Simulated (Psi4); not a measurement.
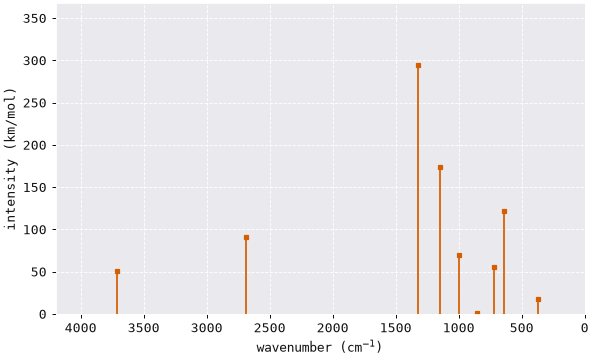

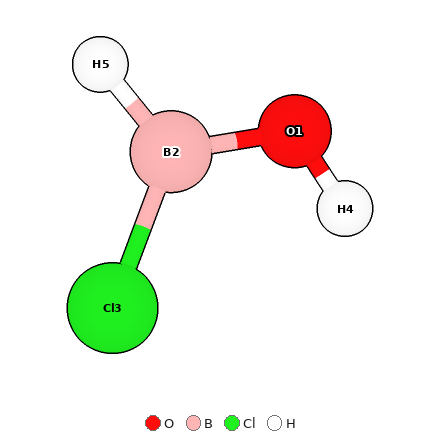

Infrared spectrum of BH₂OCl, SMILES OBCl. Unscaled harmonic wavenumbers and double-harmonic intensities, TPSS/cc-pVTZ (dispersion D3(BJ)), Psi4 1.11, at a geometry relaxed at this level, isolated molecule.

> Which lines are the most intense?

1319.9 cm⁻¹ (294.0 km/mol), 1151.1 cm⁻¹ (173.7 km/mol) and 637.4 cm⁻¹ (121.7 km/mol).

> Which is the highest mode?

3712.7 cm⁻¹ (50.9 km/mol).

> List the modes.

| cm⁻¹ | km/mol |
| --- | --- |
| 372.7 | 18.1 |
| 637.4 | 121.7 |
| 717.2 | 55.4 |
| 857.1 | 0.7 |
| 997.0 | 69.6 |
| 1151.1 | 173.7 |
| 1319.9 | 294.0 |
| 2690.2 | 90.7 |
| 3712.7 | 50.9 |

Cost: the Psi4 run behind this (5 atoms in its input) took 7.9 min of wall time on one thread of Intel Xeon Platinum 8259CL (Skylake/Cascade Lake). The host was shared with other jobs, which can slow a run.
